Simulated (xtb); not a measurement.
**CH9BNSi (charge −2): geometry relaxation (part 3 of 3)**

The same run, continued: CH9BNSi, charge −2, multiplicity 2; GFN1-xTB (xtb 6.7.1). The run did not end well. The geometry is that of the parent species in another charge or spin state. The geometry comes from this level: GFN2-xTB.

Geometry of the input (Å):
```
B  0.1118  1.3361  -0.8135
N  -0.1509  0.0795  0.0876
C  0.4726  0.1840  1.3724
Si -0.5912  -1.4063  -0.5533
H  -0.4648  1.1994  -1.8732
H  -0.2999  2.3244  -0.2241
H  1.3184  1.4444  -1.0068
H  0.2293  -0.6671  2.0225
H  1.5701  0.2454  1.2951
H  0.1385  1.1062  1.8641
H  -1.7786  -1.3068  -1.4209
H  -0.9428  -2.3073  0.5846
H  0.3875  -2.2318  -1.3343
```

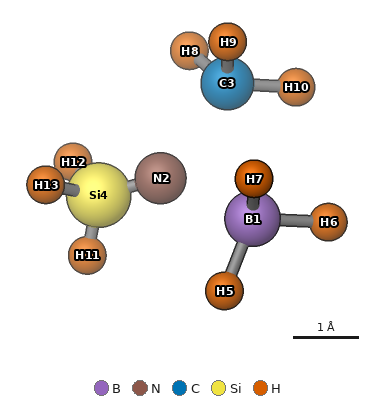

Fig. 1: The geometry at step 2 of the log (ball-and-stick view, seen at a tilt; atoms are numbered from 1 in the order of the input).

Log, continued:
```
 iter      E             dE          RMSdq      gap      omega  full diag
   1   -670.1253405 -0.670125E+03  0.885E+00    3.43       0.0  T
   2   -671.0186853 -0.893345E+00  0.470E+00    2.42       1.0  T
   3   -671.0847190 -0.660337E-01  0.269E+00    3.41       1.0  T
   4   -671.0882195 -0.350051E-02  0.574E-01    3.48       1.0  T
   5   -671.0944904 -0.627081E-02  0.102E-01    3.55       1.0  T
   6   -671.0945728 -0.824595E-04  0.233E-02    3.48       1.2  T
   7   -671.0945784 -0.562749E-05  0.983E-03    3.48       2.8  T
   8   -671.0945789 -0.479980E-06  0.221E-03    3.48      12.5  T
   9   -671.0945789 -0.281825E-07  0.590E-04    3.48      47.0  T
  10   -671.0945790 -0.763282E-08  0.127E-04    3.48     218.6  T
  11   -671.0945790 -0.295131E-09  0.184E-05    3.48    1510.8  T
     SCC iter.                  ...        0 min,  0.002 sec
     gradient                   ...        0 min,  0.006 sec
================
 final structure:
================
$coord
        0.21134696977800        2.52495756141900       -1.53736779142800      b
       -0.28514077494500        0.15028991869100        0.16544552221100      n
        0.89300897745300        0.34774740145400        2.59347903069800      c
       -1.11713049583400       -2.65761633536700       -1.04564215653900      si
       -0.87832580546500        2.26653751387600       -3.53987277117100      h
       -0.56669107025300        4.39242271229600       -0.42358211083500      h
        2.49135823092300        2.72942592810300       -1.90255736501200      h
        0.43325750859300       -1.26061740047700        3.82206557336200      h
        2.96713457732000        0.46379548276700        2.44730871495800      h
        0.26168927373800        2.09037724453900        3.52263846891500      h
       -3.36110467978200       -2.46955079144500       -2.68509295322000      h
       -1.78167158482000       -4.36022177913300        1.10465830341100      h
        0.73223107877000       -4.21754745672400       -2.52149936261100      h
$eht charge=-2 unpaired=1
$end

 Bond Distances (Angstroems)
 ---------------------------
B1-N2=1.5685         B1-H5=1.2141         B1-H6=1.2221         B1-H7=1.2267         N2-B1=1.5685         N2-C3=1.4319
N2-Si4=1.6770        C3-N2=1.4319         C3-H8=1.0983         C3-H9=1.1020         C3-H10=1.0972        Si4-N2=1.6770
Si4-H11=1.4740       Si4-H12=1.4934       Si4-H13=1.4997       H5-B1=1.2141         H6-B1=1.2221         H7-B1=1.2267
H8-C3=1.0983         H9-C3=1.1020         H10-C3=1.0972        H11-Si4=1.4740       H12-Si4=1.4934       H13-Si4=1.4997
 B  H  Rav=1.2210 sigma=0.0052  Rmin=1.2141  Rmax=1.2267     3
 C  H  Rav=1.0992 sigma=0.0021  Rmin=1.0972  Rmax=1.1020     3
 N  B  Rav=1.5685 sigma=0.0000  Rmin=1.5685  Rmax=1.5685     1
 N  C  Rav=1.4319 sigma=0.0000  Rmin=1.4319  Rmax=1.4319     1
 Si H  Rav=1.4890 sigma=0.0109  Rmin=1.4740  Rmax=1.4997     3
 Si N  Rav=1.6770 sigma=0.0000  Rmin=1.6770  Rmax=1.6770     1

 selected bond angles (degree)
 --------------------
H5-B1-N2=109.37                H6-B1-N2=108.32                H6-B1-H5=110.61                H7-B1-N2=109.02
H7-B1-H5=109.85                H7-B1-H6=109.63                C3-N2-B1=112.59                Si4-N2-B1=122.30
Si4-N2-C3=121.46               H8-C3-N2=112.22                H9-C3-N2=112.01                H9-C3-H8=107.78
H10-C3-N2=109.32               H10-C3-H8=108.58               H10-C3-H9=106.73               H11-Si4-N2=112.12
H12-Si4-N2=107.77              H12-Si4-H11=107.43             H13-Si4-N2=121.02              H13-Si4-H11=104.85
H13-Si4-H12=102.61

 selected dihedral angles (degree)
 ---------------------------------
C3-N2-B1-H5=181.48            C3-N2-B1-H6=302.10            C3-N2-B1-H7= 61.35            Si4-N2-B1-H5= 22.79
Si4-N2-B1-H6=143.42           Si4-N2-B1-H7=262.67           H8-C3-N2-B1=176.14            H8-C3-N2-Si4=335.03
H9-C3-N2-B1=297.54            H9-C3-N2-Si4= 96.42           H10-C3-N2-B1= 55.62           H10-C3-N2-Si4=214.51
H11-Si4-N2-B1=305.84          H11-Si4-N2-C3=149.01          H12-Si4-N2-B1=187.82          H12-Si4-N2-C3= 30.99
H13-Si4-N2-B1= 70.41          H13-Si4-N2-C3=273.58
           -------------------------------------------------
          |                Final Singlepoint                |
           -------------------------------------------------

          ...................................................
          :                      SETUP                      :
          :.................................................:
          :  # basis functions                  40          :
          :  # atomic orbitals                  39          :
          :  # shells                           27          :
          :  # electrons                        27          :
          :  # halogen bonds                     0          :
          :  max. iterations                   250          :
          :  Hamiltonian                  GFN1-xTB          :
          :  restarted?                      false          :
          :  GBSA solvation                  false          :
          :  PC potential                    false          :
          :  electronic temp.          300.0000000     K    :
          :  accuracy                    1.0000000          :
          :  -> integral cutoff          0.2500000E+02      :
          :  -> integral neglect         0.1000000E-07      :
          :  -> SCF convergence          0.1000000E-05 Eh   :
          :  -> wf. convergence          0.2000000E-04 e    :
          :  Broyden damping             0.4000000          :
          :  net charge                         -2          :
          :  unpaired electrons                  1          :
          ...................................................

 iter      E             dE          RMSdq      gap      omega  full diag
   1   -226.8594751 -0.226859E+03  0.182E+01    2.84       0.0  T
   2   -225.3363903  0.152308E+01  0.141E+01    0.89       1.0  T
   3   -226.5914898 -0.125510E+01  0.967E+00    2.37       1.0  T
   4   -227.7924581 -0.120097E+01  0.429E+00    1.89       1.0  T
   5   -227.8815893 -0.891311E-01  0.345E+00    1.43       1.0  T
   6   -228.0185459 -0.136957E+00  0.137E+00    1.02       1.0  T
   7   -228.0511535 -0.326077E-01  0.637E-01    1.16       1.0  T
   8   -228.0456304  0.552314E-02  0.609E-01    0.96       1.0  T
   9   -227.9899461  0.556843E-01  0.138E+00    1.01       1.0  T
  10   -228.0512012 -0.612551E-01  0.356E-01    0.99       1.0  T
  11   -228.0551017 -0.390044E-02  0.100E-01    1.02       1.0  T
  12   -228.0540801  0.102153E-02  0.197E-01    1.00       1.0  T
  13   -228.0550861 -0.100597E-02  0.960E-02    1.01       1.0  T
  14   -228.0552967 -0.210640E-03  0.559E-02    1.01       1.0  T
  15   -228.0553995 -0.102730E-03  0.119E-02    1.02       2.3  T
  16   -228.0554038 -0.434329E-05  0.318E-03    1.02       8.7  T
  17   -228.0554033  0.537818E-06  0.507E-03    1.02       5.5  T
  18   -228.0554042 -0.876407E-06  0.272E-04    1.02     102.0  T
  19   -228.0554041  0.646804E-08  0.514E-04    1.02      54.0  T
  20   -228.0554042 -0.792181E-08  0.181E-04    1.02     153.1  T
  21   -228.0554042 -0.110256E-08  0.234E-05    1.02    1186.8  T

   *** convergence criteria satisfied after 21 iterations ***

         #    Occupation            Energy/Eh            Energy/eV
      -------------------------------------------------------------
         1        2.0000          -56.9440593           -1549.5267
       ...           ...                  ...                  ...
         8        2.0000          -40.9261744           -1113.6579
         9        2.0000          -40.7532267           -1108.9517
        10        2.0000           -1.0804046             -29.3993
        11        2.0000           -1.0555901             -28.7241
        12        2.0000           -0.9816919             -26.7132
        13        1.8809           -0.9494866             -25.8368
        14        1.1191           -0.9456842             -25.7334 (HOMO)
        15                         -0.9083053             -24.7162 (LUMO)
        16                         -0.8548480             -23.2616
        17                         -0.5928859             -16.1332
        18                         -0.5762749             -15.6812
        19                         -0.5283584             -14.3774
       ...                                ...                  ...
        39                         17.8951418             486.9516
      -------------------------------------------------------------
                  HL-Gap            0.0373789 Eh            1.0171 eV
             Fermi-level           -0.9372858 Eh          -25.5048 eV

 SCC (total)                   0 d,  0 h,  0 min,  0.013 sec
 SCC setup                      ...        0 min,  0.000 sec (  0.461%)
 Dispersion                     ...        0 min,  0.000 sec (  0.237%)
 classical contributions        ...        0 min,  0.000 sec (  0.109%)
 integral evaluation            ...        0 min,  0.003 sec ( 20.932%)
 iterations                     ...        0 min,  0.005 sec ( 35.146%)
 molecular gradient             ...        0 min,  0.006 sec ( 42.203%)
 printout                       ...        0 min,  0.000 sec (  0.783%)

         :::::::::::::::::::::::::::::::::::::::::::::::::::::
         ::                     SUMMARY                     ::
         :::::::::::::::::::::::::::::::::::::::::::::::::::::
         :: total energy            -227.922752908898 Eh    ::
         :: gradient norm             73.926050285852 Eh/a0 ::
         :: HOMO-LUMO gap              1.017131810291 eV    ::
         ::.................................................::
         :: SCC energy              -228.055404153475 Eh    ::
         :: -> electrostatic        -225.686602689875 Eh    ::
         :: repulsion energy           0.136868494439 Eh    ::
         :: dispersion energy         -0.004217249862 Eh    ::
         :: halogen bond corr.         0.000000000000 Eh    ::
         :: add. restraining           0.000000000000 Eh    ::
         :: total charge              -1.999999999948 e     ::
         :::::::::::::::::::::::::::::::::::::::::::::::::::::

last geometry written to: xtblast.coord

########################################################################
[ERROR] Program stopped due to fatal error
-5- Geometry optimization failed
-4- xtb_geoopt: Trying to recover from failed geometry optimization
-3- xtb_geoopt: Geometry optimization did not converge
-2- optimizer_ancopt: Could not relax/optimize structure
-1- optimizer_relax: |grad| > 500, something is totally wrong!
########################################################################
```

Trajectory as extended XYZ (Å, eV, eV/Å), 5 frames, from step=0 to step=4:
```
13
Properties=species:S:1:pos:R:3 step=0 energy=-6202.09406
B     0.1118    1.3361   -0.8135
N    -0.1509    0.0795    0.0876
C     0.4726    0.1840    1.3724
Si   -0.5912   -1.4063   -0.5533
H    -0.4648    1.1994   -1.8732
H    -0.2999    2.3244   -0.2241
H     1.3184    1.4444   -1.0068
H     0.2293   -0.6671    2.0225
H     1.5701    0.2454    1.2951
H     0.1385    1.1062    1.8641
H    -1.7786   -1.3068   -1.4209
H    -0.9428   -2.3073    0.5846
H     0.3875   -2.2318   -1.3343
13
Properties=species:S:1:pos:R:3 step=1 energy=-9396.63881
B     0.1082    1.3211   -0.8184
N    -0.2304   -0.1697   -0.0151
C     0.4717    0.1764    1.3684
Si   -0.6099   -1.3786   -0.5188
H    -0.4665    1.1913   -1.8740
H    -0.2998    2.3238   -0.2243
H     1.3182    1.4431   -1.0074
H     0.2267   -0.6734    2.0161
H     1.5702    0.2432    1.2934
H     0.1379    1.1057    1.8638
H    -1.5650   -1.3297   -1.2652
H    -0.8863   -2.1583    0.3871
H     0.2250   -2.0948   -1.2057
13
Properties=species:S:1:pos:R:3 step=2 energy=-15372.24854
B     0.1051    1.3082   -0.8206
N    -0.3185   -0.4431   -0.1260
C     0.4703    0.1697    1.3638
Si   -0.6360   -1.3434   -0.4770
H    -0.4676    1.1858   -1.8744
H    -0.2999    2.3233   -0.2244
H     1.3179    1.4425   -1.0075
H     0.2250   -0.6780    2.0111
H     1.5701    0.2417    1.2922
H     0.1374    1.1053    1.8636
H    -1.3608   -1.3432   -1.1076
H    -0.8298   -1.9981    0.1959
H     0.0868   -1.9707   -1.0890
13
Properties=species:S:1:pos:R:3 step=3 energy=-18668.92820
B     0.0963    1.2739   -0.8192
N    -0.4003   -0.6937   -0.2238
C     0.4624    0.1537    1.3465
Si   -0.5568   -1.3129   -0.4969
H    -0.4698    1.1784   -1.8745
H    -0.2994    2.3222   -0.2245
H     1.3174    1.4409   -1.0079
H     0.2217   -0.6855    2.0025
H     1.5699    0.2392    1.2895
H     0.1371    1.1043    1.8625
H    -1.1843   -1.3522   -0.9879
H    -0.7713   -1.8729    0.0494
H    -0.1229   -1.7955   -0.9159
13
Properties=species:S:1:pos:R:3 step=4 energy=-11192.22794
B     0.0678    1.1542   -0.7990
N    -0.4096   -0.8056   -0.2794
C     0.4282    0.1050    1.2779
Si   -0.4936   -0.9313   -0.3130
H    -0.4739    1.1646   -1.8738
H    -0.3003    2.3190   -0.2248
H     1.3153    1.4391   -1.0069
H     0.2106   -0.7025    1.9827
H     1.5679    0.2350    1.2848
H     0.1346    1.1010    1.8604
H    -1.1681   -1.3805   -1.0150
H    -0.7440   -1.8811    0.0254
H    -0.1349   -1.8170   -0.9195
```

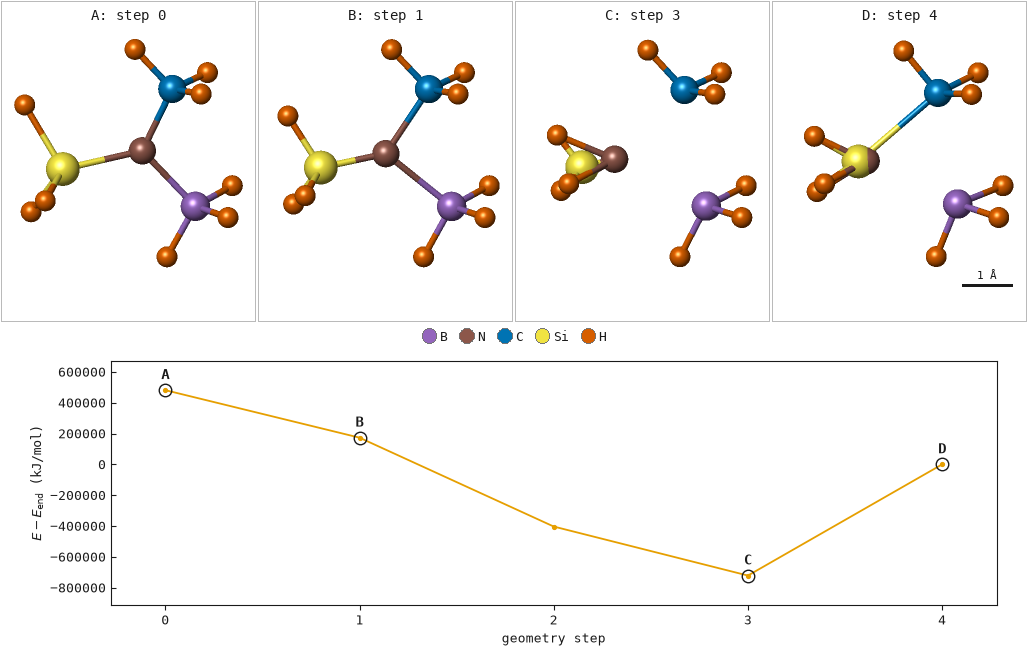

Fig. 2: Frames of the relaxation (ball-and-stick view, seen at a tilt) above the curves, on which the letters mark them (steps are counted from 0).

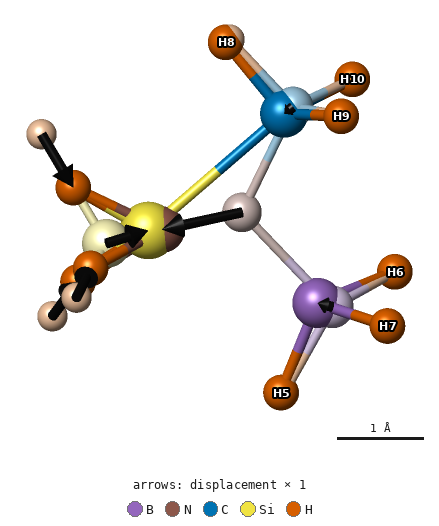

Fig. 3: Start (faint) and end (solid) with the displacements as black arrows, at true length (ball-and-stick view, seen at a tilt). The two geometries are laid on each other by the best rigid fit. The relaxation stopped without meeting its thresholds, so the last structure isn't shown to be converged. N2 moves most after the best rigid fit: 0.99 Å. By element the largest moves are N 0.99 Å, H 0.79 Å, Si 0.54 Å, B 0.19 Å, C 0.13 Å. Distances before and after: N2–H13 2.767 → 1.228 Å, N2–Si4 1.677 → 0.155 Å, N2–H11 2.617 → 1.203 Å, N2–H12 2.563 → 1.167 Å. New bonds form: C3–Si4 (2.71 → 2.11 Å), N2–H11 (2.62 → 1.20 Å), N2–H12 (2.56 → 1.17 Å), N2–H13 (2.77 → 1.23 Å). Bonds break: B1–N2 (1.57 → 2.08 Å), N2–C3 (1.43 → 1.99 Å). Among the angles that change: H11–Si4–H13 104.9° → 61.4°, H12–Si4–H13 102.6° → 62.3°, H11–Si4–H12 107.4° → 71.3°. Over 4 geometry steps the energy falls by 481474.7 kJ/mol. (Atoms are counted from 1 in the order of the input.)

Outcome:

| quantity | value |
| --- | --- |
| outcome | not converged |
| electrons treated | 27 |
| total energy | −227.922753 hartree |
| dispersion energy | −0.004217 hartree |
| basis functions | 40 |
| hardware | 1 thread of AMD EPYC (Zen 3), 192 GiB of memory available, shared host |
| peak memory | 0.069 GiB |

The run did not converge. Its last values aren't those of a finished run.

Run time: the xtb run behind this (13 atoms in its input) lasted 0.25 s of wall time on one thread of AMD EPYC 7R43 (Zen 3). The command was `xtb coord --ohess --gfn1 --chrg -2 --uhf 1 --json --norestart > xtb.out 2> xtb.err`. The machine was shared with other jobs, which can slow a run.
